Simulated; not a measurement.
Single-point calculation of La5Yb3Ag8 (part 1 of 2)

System: La5Yb3Ag8 (16 atoms in the cell).
Method: DFT PBEsol, scalar-relativistic, plane waves, PAW, spin-polarised.

It belongs to a series of runs on one base structure; here: search for the state of the open shells. Figures and captions count atoms from 1; the log counts them from 0 in places.

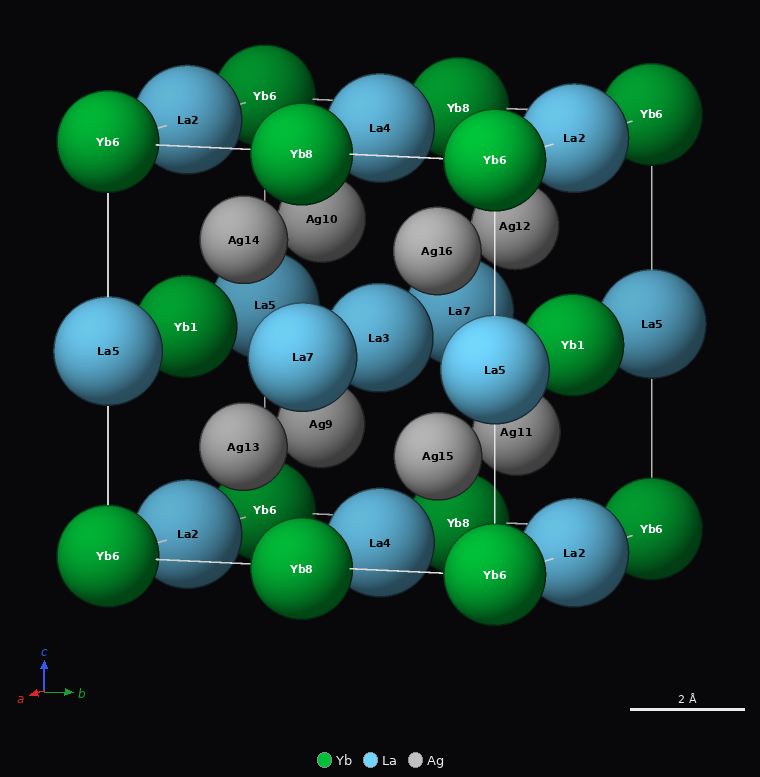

**Figure 1.** The structure as given in the input (spheres-only view of the cell of the calculation, seen slightly off an axis; atoms are numbered from 1 in the order of the input).

### Input file
```yaml
crystal:
  lattice:
    - [-7.3750084136, 0.0, 0.0]
    - [0.0, 7.3750084136, 0.0]
    - [0.0, 0.0, -7.3750084136]
  atoms:
    - { symbol: Yb, position: [0.4973251838, -0.0025069499, 0.5007154807], spin: 1.0 }
    - { symbol: La, position: [0.4968949619, 0.0013915931, 2.42468e-05] }
    - { symbol: La, position: [0.5014533587, 0.4977090583, 0.496516686] }
    - { symbol: La, position: [0.4959302507, 0.4987583174, 0.0018567375] }
    - { symbol: La, position: [-0.0047744412, -0.0016308893, 0.4965047208] }
    - { symbol: Yb, position: [0.0015045256, 0.0003365375, 0.002738744], spin: 1.0 }
    - { symbol: La, position: [-0.0012503318, 0.5022052864, 0.5047838523] }
    - { symbol: Yb, position: [0.0022604903, 0.50139439, -0.0049837898], spin: 1.0 }
    - { symbol: Ag, position: [0.2569976, 0.2492696971, 0.2503848716] }
    - { symbol: Ag, position: [0.2507536764, 0.2486510759, 0.7451211246] }
    - { symbol: Ag, position: [0.2470192973, 0.7505230854, 0.2531160325] }
    - { symbol: Ag, position: [0.2496331413, 0.7479607344, 0.7499912472] }
    - { symbol: Ag, position: [0.7508292378, 0.2491130933, 0.2500922582] }
    - { symbol: Ag, position: [0.7525688735, 0.2507467514, 0.7495246722] }
    - { symbol: Ag, position: [0.7477087862, 0.7507342839, 0.248922571] }
    - { symbol: Ag, position: [0.7487476703, 0.7494960764, 0.7443164537] }
basis:
  ecutwfc: 420
kpoints:
  mp_grid: { grid: [1, 1, 1], shift: [0.0, 0.0, 0.0] }
hamiltonian:
  xc: pbesol
scf:
  occupations: { method: gaussian, width: 0.05 }
output:
  forces: true
  stress: true
  eigenvalues: true
  populations: true
  hubbard: { sites: [{ species: Yb, l: f }] }
magnetization:
  spin_polarized: true
```

Hardware: 8 threads of Arm Neoverse V1, 24 GiB of memory available, shared host.

Command:
```bash
dft run input.yaml --threads 8 --pin off --max-ram 14336MiB --backend cpu --events-out ev --progress --plain --runs-dir out
```

### Log
```
Warning: where an SCF of this run starts from atoms to list the orders of its open shells, Yb (sites 0, 5, 7, from 0) starts with 0.44 μB on its 4f shell and 0.44 μB on its 5d shell, in the place of the 1.00 μB that the deck gives it: its open shells can hold no more by Hund's first rule. To start from spheres of the given moment, type scf.initial_density.shell_occupations: []
Yb: projections on atomic orbitals take those of the free atom [Kr 4d10] 4f14 5s2 5p6 5d0 6s2, of charge +0.00 (hamiltonian.pseudopotentials.projection_atoms); the dataset's partial waves leave at most 1.5e-4 of an orbital's norm unspanned inside its sphere
La: projections on atomic orbitals take those of the free atom [Kr 4d10] 4f0 5s2 5p6 5d1 6s2, of charge +0.00 (hamiltonian.pseudopotentials.projection_atoms); the dataset's partial waves leave at most 1.9e-5 of an orbital's norm unspanned inside its sphere
Engine: dft, aarch64-unknown-linux-gnu
Pseudopotentials: kind: paw
Pseudopotential: Yb, paw, valence charge 24, recommended cutoff 420 eV (normal), Yb.paw
Pseudopotential: La, paw, valence charge 11, recommended cutoff 420 eV (normal), La.paw
Pseudopotential: Ag, paw, valence charge 19, recommended cutoff 420 eV (normal), Ag.paw
Functional definition: PBEsol
  exchange = pbesol_x
  correlation = pbesol_c
Crystal: 16 atoms, lattice volume = 401.132 Å³
Basis set: ecut = 420 eV, 7809 PW (Γ), exchange–correlation on 100×100×100 points (8 copies of the dense FFT grid, shifted against one another)
Bands: 170, of which v1, the nominal top of the filled ones, is band 140 counted from 1 (139 counted from 0)
Symmetry: 1 space group operations
Space group: P1 (ITA 1), of the structure as read, at distance tolerance 7.4e-5 Å
Magnetic group: BNS 1.1 (UNI 1), of the structure as read, at distance tolerance 7.4e-5 Å
k-points: 1
Non-local potential: Yb, projectors of the file, l = 0: 3, l = 1: 2, l = 2: 2, l = 3: 3
Non-local potential: La, projectors of the file, l = 0: 3, l = 1: 2, l = 2: 2, l = 3: 3
Non-local potential: Ag, projectors of the file, l = 0: 3, l = 1: 2, l = 2: 2, l = 3: 1
PAW form: soft (Blöchl's): semilocal exchange-correlation on the pseudo side does not see the compensation charge
PAW frozen core: Yb, regenerated for the run's functional, and the local potential with it (the file was generated under x = pbe(κ = 0.804, μ = 0.2195149727645171), c = pbe(β = 0.06672455060314922))
PAW frozen core: La, regenerated for the run's functional, and the local potential with it (the file was generated under x = pbe(κ = 0.804, μ = 0.2195149727645171), c = pbe(β = 0.06672455060314922))
PAW frozen core: Ag, regenerated for the run's functional, and the local potential with it (the file was generated under x = pbe(κ = 0.804, μ = 0.2195149727645171), c = pbe(β = 0.06672455060314922))
PAW one-centre angular grid: Yb, 590 points (default); XC on 64 Gauss nodes
PAW one-centre angular grid: La, 590 points (default); XC on 64 Gauss nodes
PAW one-centre angular grid: Ag, 590 points (default); XC on 64 Gauss nodes
Initial density: superposition of atomic densities (chi_scale 0.1, normalization cell, long waves kept (reshape's long-wave potential 0.02 eV rms))
Starting moments: Σ|m| = 3 μB on 3 of 16 sites
Initial wavefunctions: pseudopotential atomic-orbital guess
Functional: x = pbesol(κ = 0.804, μ = 0.12345679012345678), c = pbesol(β = 0.046)
SCF iter   1: F=—  HF=-125550.639635 eV  |F-HF|=—  |Δ(HF+E_count)|=         —  Δρ=5.53e-1 (↑5.28e-1 ↓5.53e-1)  dr2=6.30e3  dr2_m=2.42e1  M=3.542 μB ∫|m|=5.997 μB  β_m=0.30  ethr=3.10e-3  ⟨swp⟩=17.0  Hψ=2269  notcnv=0
Mixer restart at iter 1: flushing history
preconditioner: auto → Resta (q_TF=auto, 2.568 Å⁻¹)  ε∞=12.3  [insulator: Δε(μ)=0.095 eV  Ē_g=7.588 eV  σ=0.050 eV  W_gap=0.60  n_scr=122 (ndim 8)  ℏωp=25.5 eV  f_vac=0.000  D(μ)=36.01/eV (n_scr^D=460)  ε∞_Penn≈12.3]
spin=Collinear: Resta preconditioning applied to the charge; magnetization (m = ρ↑ − ρ↓) channel mixes plain (no charge-response kernel on spin).
SCF iter   2: F=—  HF=-132142.119292 eV  |F-HF|=—  |Δ(HF+E_count)|=    6.59e3  Δρ=2.63e-1 (↑2.41e-1 ↓2.63e-1)  dr2=2.00e3  dr2_m=1.44e0  M=2.353 μB ∫|m|=2.456 μB  β_m=0.25  ethr=3.10e-3  ⟨swp⟩=17.5  Hψ=4062  notcnv=0  defer=30
SCF iter   3: F=—  HF=-131995.614183 eV  |F-HF|=—  |Δ(HF+E_count)|=         —  Δρ=1.52e-1 (↑1.52e-1 ↓7.87e-2)  dr2=3.51e2  dr2_m=7.96e0  M=6.450 μB ∫|m|=6.494 μB  β_m=0.25  ethr=3.10e-3  ⟨swp⟩=8.0  Hψ=1172  notcnv=0  defer=40
Mixer restart at iter 3: flushing history
SCF iter   4: F=—  HF=-131975.924808 eV  |F-HF|=—  |Δ(HF+E_count)|=    1.97e1  Δρ=8.80e-2 (↑8.80e-2 ↓4.60e-2)  dr2=4.59e1  dr2_m=8.61e0  M=6.522 μB ∫|m|=6.649 μB  β_m=0.31  ethr=3.10e-3  ⟨swp⟩=12.5  Hψ=1337  notcnv=0  defer=46
SCF iter   5: F=—  HF=-131984.714120 eV  |F-HF|=—  |Δ(HF+E_count)|=    8.79e0  Δρ=5.07e-2 (↑5.07e-2 ↓2.68e-2)  dr2=1.47e1  dr2_m=2.70e0  M=5.481 μB ∫|m|=5.804 μB  β_m=0.44  ethr=3.10e-3  ⟨swp⟩=12.5  Hψ=1305  notcnv=0  defer=40
SCF iter   6: F=—  HF=-131992.618641 eV  |F-HF|=—  |Δ(HF+E_count)|=    7.90e0  Δρ=2.68e-2 (↑2.36e-2 ↓2.68e-2)  dr2=8.12e0  dr2_m=2.08e-1  M=4.846 μB ∫|m|=5.270 μB  β_m=0.47  ethr=3.10e-3  ⟨swp⟩=6.5  Hψ=679  notcnv=0  defer=42
SCF iter   7: F=—  HF=-132002.029132 eV  |F-HF|=—  |Δ(HF+E_count)|=    9.41e0  Δρ=3.20e-2 (↑7.55e-3 ↓3.20e-2)  dr2=4.62e0  dr2_m=7.25e-1  M=4.572 μB ∫|m|=4.865 μB  β_m=0.74  ethr=2.91e-3  ⟨swp⟩=12.0  Hψ=1078  notcnv=0  defer=41
SCF iter   8: F=—  HF=-132010.304434 eV  |F-HF|=—  |Δ(HF+E_count)|=    8.28e0  Δρ=3.19e-2 (↑5.58e-3 ↓3.19e-2)  dr2=6.87e0  dr2_m=9.09e-1  M=4.960 μB ∫|m|=5.242 μB  β_m=0.26  ethr=1.65e-3  ⟨swp⟩=9.5  Hψ=1058  notcnv=0  defer=40
SCF iter   9: F=—  HF=-132013.737259 eV  |F-HF|=—  |Δ(HF+E_count)|=    3.43e0  Δρ=1.74e-2 (↑5.70e-3 ↓1.74e-2)  dr2=1.73e0  dr2_m=2.34e-1  M=4.989 μB ∫|m|=5.255 μB  β_m=0.31  ethr=1.65e-3  ⟨swp⟩=8.5  Hψ=885  notcnv=0  defer=37
SCF iter  10: F=—  HF=-132019.157330 eV  |F-HF|=—  |Δ(HF+E_count)|=    5.42e0  Δρ=1.33e-2 (↑5.44e-3 ↓1.33e-2)  dr2=2.26e0  dr2_m=1.88e-1  M=4.690 μB ∫|m|=4.928 μB  β_m=0.56  ethr=6.20e-4  ⟨swp⟩=5.5  Hψ=975  notcnv=0  defer=38
SCF iter  11: F=—  HF=-132021.328882 eV  |F-HF|=—  |Δ(HF+E_count)|=    2.17e0  Δρ=1.35e-2 (↑7.66e-3 ↓1.35e-2)  dr2=1.94e0  dr2_m=3.20e-1  M=3.046 μB ∫|m|=3.442 μB  β_m=0.78  ethr=6.20e-4  ⟨swp⟩=6.0  Hψ=700  notcnv=0  defer=42
SCF iter  12: F=—  HF=-132021.552923 eV  |F-HF|=—  |Δ(HF+E_count)|=   2.24e-1  Δρ=6.85e-3 (↑6.35e-3 ↓6.85e-3)  dr2=6.11e-1  dr2_m=2.62e-2  M=2.720 μB ∫|m|=3.036 μB  β_m=0.71  ethr=6.20e-4  ⟨swp⟩=6.0  Hψ=826  notcnv=0  defer=40
SCF iter  13: F=—  HF=-132021.624156 eV  |F-HF|=—  |Δ(HF+E_count)|=   7.12e-2  Δρ=6.50e-3 (↑3.13e-3 ↓6.50e-3)  dr2=2.22e-1  dr2_m=4.47e-2  M=2.469 μB ∫|m|=2.667 μB  β_m=0.61  ethr=2.19e-4  ⟨swp⟩=5.0  Hψ=863  notcnv=0  defer=43
SCF iter  14: F=—  HF=-132021.708501 eV  |F-HF|=—  |Δ(HF+E_count)|=   8.43e-2  Δρ=1.97e-3 (↑1.95e-3 ↓1.97e-3)  dr2=2.95e-2  dr2_m=6.85e-3  M=2.663 μB ∫|m|=2.843 μB  β_m=0.62  ethr=7.97e-5  ⟨swp⟩=4.5  Hψ=780  notcnv=0  defer=40
SCF iter  15: F=—  HF=-132021.743340 eV  |F-HF|=—  |Δ(HF+E_count)|=   3.48e-2  Δρ=1.83e-3 (↑1.83e-3 ↓1.20e-3)  dr2=1.74e-2  dr2_m=6.13e-3  M=2.817 μB ∫|m|=2.963 μB  β_m=0.81  ethr=1.06e-5  ⟨swp⟩=4.5  Hψ=789  notcnv=0  defer=40
SCF iter  16: F=—  HF=-132021.760254 eV  |F-HF|=—  |Δ(HF+E_count)|=   1.69e-2  Δρ=1.72e-3 (↑1.72e-3 ↓8.07e-4)  dr2=2.48e-2  dr2_m=4.17e-3  M=2.944 μB ∫|m|=3.070 μB  β_m=0.90  ethr=6.22e-6  ⟨swp⟩=3.5  Hψ=629  notcnv=0  defer=40
SCF iter  17: F=—  HF=-132021.775385 eV  |F-HF|=—  |Δ(HF+E_count)|=   1.51e-2  Δρ=2.20e-3 (↑1.15e-3 ↓2.20e-3)  dr2=2.27e-2  dr2_m=5.35e-3  M=2.998 μB ∫|m|=3.123 μB  β_m=0.76  ethr=6.22e-6  ⟨swp⟩=5.0  Hψ=697  notcnv=0  defer=40
SCF iter  18: F=—  HF=-132021.779400 eV  |F-HF|=—  |Δ(HF+E_count)|=   4.01e-3  Δρ=8.74e-4 (↑8.74e-4 ↓3.97e-4)  dr2=4.64e-3  dr2_m=8.46e-4  M=3.000 μB ∫|m|=3.118 μB  β_m=0.66  ethr=6.22e-6  ⟨swp⟩=4.5  Hψ=775  notcnv=0  defer=40
SCF iter  19: F=—  HF=-132021.777378 eV  |F-HF|=—  |Δ(HF+E_count)|=   2.02e-3  Δρ=5.09e-4 (↑4.04e-4 ↓5.09e-4)  dr2=2.87e-3  dr2_m=1.21e-4  M=3.000 μB ∫|m|=3.115 μB  β_m=0.66  ethr=1.66e-6  ⟨swp⟩=3.5  Hψ=740  notcnv=0  defer=40
SCF iter  20: F=—  HF=-132021.777665 eV  |F-HF|=—  |Δ(HF+E_count)|=   2.88e-4  Δρ=1.05e-4 (↑1.05e-4 ↓9.78e-5)  dr2=2.16e-4  dr2_m=7.55e-6  M=3.000 μB ∫|m|=3.110 μB  β_m=0.71  ethr=1.03e-6  ⟨swp⟩=3.0  Hψ=656  notcnv=0  defer=40
SCF iter  21: F=—  HF=-132021.777711 eV  |F-HF|=—  |Δ(HF+E_count)|=   4.59e-5  Δρ=6.72e-5 (↑6.72e-5 ↓4.34e-5)  dr2=6.18e-5  dr2_m=4.04e-6  M=3.000 μB ∫|m|=3.110 μB  β_m=0.85  ethr=7.76e-8  ⟨swp⟩=3.0  Hψ=569  notcnv=0  defer=40
SCF iter  22: F=—  HF=-132021.777729 eV  |F-HF|=—  |Δ(HF+E_count)|=   1.72e-5  Δρ=4.25e-5 (↑4.25e-5 ↓2.79e-5)  dr2=2.71e-5  dr2_m=1.38e-6  M=3.000 μB ∫|m|=3.111 μB  β_m=0.88  ethr=2.21e-8  ⟨swp⟩=3.0  Hψ=646  notcnv=0  defer=40
SCF iter  23: F=—  HF=-132021.777725 eV  |F-HF|=—  |Δ(HF+E_count)|=   3.24e-6  Δρ=2.91e-5 (↑2.91e-5 ↓2.43e-5)  dr2=1.06e-5  dr2_m=5.01e-7  M=3.000 μB ∫|m|=3.111 μB  β_m=0.87  ethr=9.73e-9  ⟨swp⟩=3.5  Hψ=620  notcnv=0  defer=40
SCF iter  24: F=—  HF=-132021.777730 eV  |F-HF|=—  |Δ(HF+E_count)|=   5.00e-6  Δρ=1.46e-5 (↑1.46e-5 ↓1.21e-5)  dr2=2.37e-6  dr2_m=4.20e-8  M=3.000 μB ∫|m|=3.111 μB  β_m=0.70  ethr=3.81e-9  ⟨swp⟩=3.5  Hψ=686  notcnv=0  defer=40
SCF iter  25: F=—  HF=-132021.777728 eV  |F-HF|=—  |Δ(HF+E_count)|=   2.25e-6  Δρ=6.79e-6 (↑6.79e-6 ↓6.22e-6)  dr2=6.88e-7  dr2_m=8.75e-9  M=3.000 μB ∫|m|=3.111 μB  β_m=0.72  ethr=8.48e-10  ⟨swp⟩=3.0  Hψ=739  notcnv=0  defer=40
SCF iter  26: F=—  HF=-132021.777728 eV  |F-HF|=—  |Δ(HF+E_count)|=   6.37e-8  Δρ=2.48e-6 (↑2.48e-6 ↓1.41e-6)  dr2=1.09e-7  dr2_m=3.03e-9  M=3.000 μB ∫|m|=3.111 μB  β_m=0.70  ethr=2.46e-10  ⟨swp⟩=3.0  Hψ=599  notcnv=0  defer=40
SCF iter  27: F=—  HF=-132021.777728 eV  |F-HF|=—  |Δ(HF+E_count)|=   9.95e-9  Δρ=1.70e-6 (↑1.70e-6 ↓1.35e-6)  dr2=4.87e-8  dr2_m=5.46e-10  M=3.000 μB ∫|m|=3.111 μB  β_m=0.65  ethr=3.89e-11  ⟨swp⟩=3.0  Hψ=631  notcnv=0  defer=40
SCF iter  28: F=—  HF=-132021.777728 eV  |F-HF|=—  |Δ(HF+E_count)|=   2.72e-8  Δρ=2.50e-6 (↑2.50e-6 ↓2.20e-6)  dr2=1.08e-7  dr2_m=4.41e-10  M=3.000 μB ∫|m|=3.111 μB  β_m=0.66  ethr=1.74e-11  ⟨swp⟩=3.0  Hψ=621  notcnv=0  defer=40
SCF iter  29: F=—  HF=-132021.777728 eV  |F-HF|=—  |Δ(HF+E_count)|=  5.24e-10  Δρ=2.63e-6 (↑2.63e-6 ↓2.07e-6)  dr2=1.08e-7  dr2_m=3.31e-10  M=3.000 μB ∫|m|=3.111 μB  β_m=0.54  ethr=1.74e-11  ⟨swp⟩=2.0  Hψ=395  notcnv=0  defer=40
SCF iter  30: F=-132021.777728 eV  HF=-132021.777728 eV  |F-HF|=1.07e-8  |Δ(HF+E_count)|=   8.27e-9  Δρ=7.02e-7 (↑7.02e-7 ↓5.83e-7)  dr2=8.33e-9  dr2_m=2.42e-11  M=3.000 μB ∫|m|=3.111 μB  ethr=1.74e-11  ⟨swp⟩=21.5  Hψ=3065  notcnv=0
SCF 1 converged in 30 iterations: F = -132021.777728 eV  dr2 = 8.33e-9
  greatest PAW one-centre occupation: 1.001 electrons in one spin orbital (limit 2), on the Ag atom at site 10 (counted from 0), in its partial waves of l = 0
```

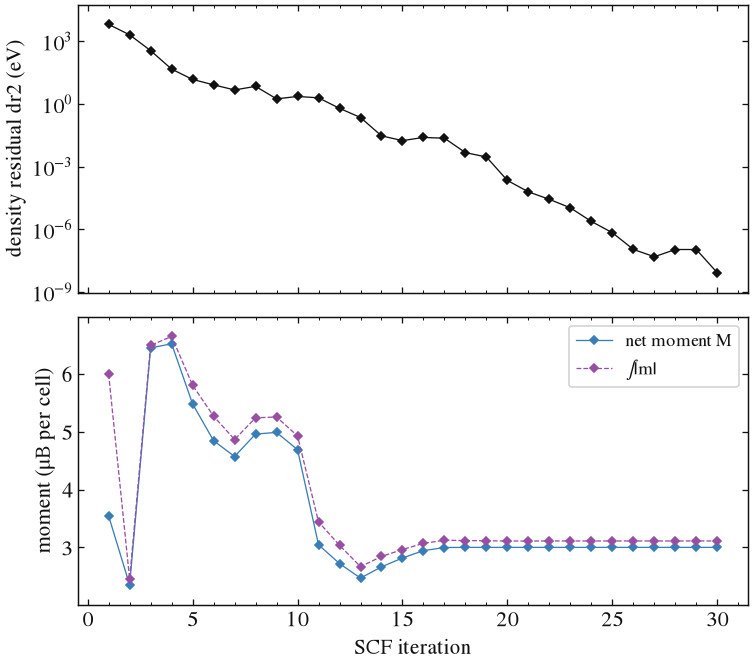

**Figure 2.** Convergence of the self-consistent field: density residual dr2 and magnetic moment against the SCF iteration. The residual comes down, with one marked jump up, by a factor of about 2, at step 28. The net moment goes from 3.5 to 3.0 μB per cell, with excursions between 2.4 and 6.5 on the way.

Timing: the PBEsol single point behind this (16 atoms in its input) needed 11 s (wall time) on 8 threads of Arm Neoverse V1. The machine was shared, so the time is rough. The program was a development build.
